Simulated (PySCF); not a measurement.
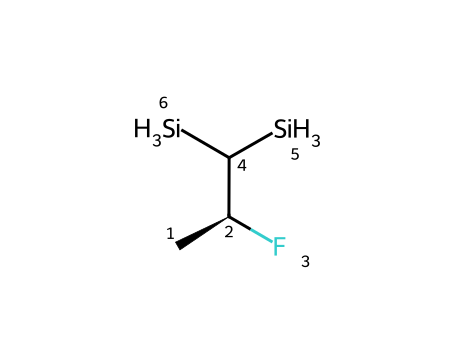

A structural formula, with wedges where it has stereocentres; small numbers name the atoms. The configuration is that of a computed structure (GFN2-xTB).

**What are the Cahn–Ingold–Prelog descriptors?**

C2: S.

**Give a SMILES with the stereochemistry.**

C[C@H](F)C([SiH3])[SiH3]

The TDDFT B3LYP/def2-SVPD run behind this (17 atoms in its input) took 41 s (wall time) on one thread (processor not recorded).
